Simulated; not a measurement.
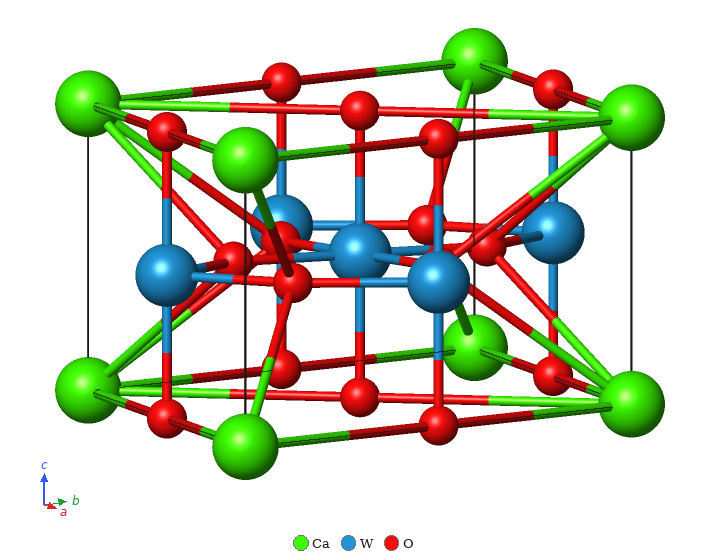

The crystal in a ball-and-stick representation, seen slightly off an axis. Thin lines show the conventional unit cell, with boundary atoms drawn in all their periodic places.

CaW₃O₉, space group P6/mmm (No. 191), a = 7.424 Å, b = 7.424 Å, c = 3.826 Å, α = 90.00°, β = 90.00°, γ = 120.00°. The cell started as a structure type filled with these elements by a generator (whether the compound takes this form wasn't checked). Earlier steps of the study may have refined or changed the cell and positions. It went into a calculation with the program.

This one geometry was computed with an electronic-structure code (DFT, plane waves, PAW) at three levels of theory: r2SCAN, PBE and PBE+U (U_eff = 6.20 eV on W d).

Which level gives the highest pressure at this volume, and what does that say about its equilibrium volume?

Answer. Highest: PBE+U (U_eff = 6.20 eV on W d) (1.2 GPa), which points to the largest equilibrium volume. Lowest, with the smallest volume: r2SCAN (-4.9 GPa). Levels within 0.5 GPa of each other can't be told apart.

How does the band gap change with the level of theory?

Answer. All levels give a metal.

Collect the results in a table.

Answer.
| level | cutoff (eV) | k-mesh of the run's cell | gap (eV) | pressure (GPa) |
| --- | --- | --- | --- | --- |
| r2SCAN | 500 | 6×6×10 | metal | -4.9 |
| PBE | 420 | 6×6×10 | metal | 0.0 |
| PBE+U (U_eff = 6.20 eV on W d) | 420 | 6×6×10 | metal | 1.2 |

Gaps are taken on the k-mesh, the band path or extra points of each run.

Wall time of the runs with 13 atoms in the input: PBE single point, 2.8 min; PBE+U single point, 3.6 min; r2SCAN single point, 5 min. They ran on one thread of Arm Neoverse V1. Launch command: `dft run input.yaml --threads 1 --pin off --max-ram 2560MiB --backend cpu --events-out ev --progress --plain --runs-dir out`. This isn't a like-for-like benchmark. The hosts were shared, and the program was a development build.
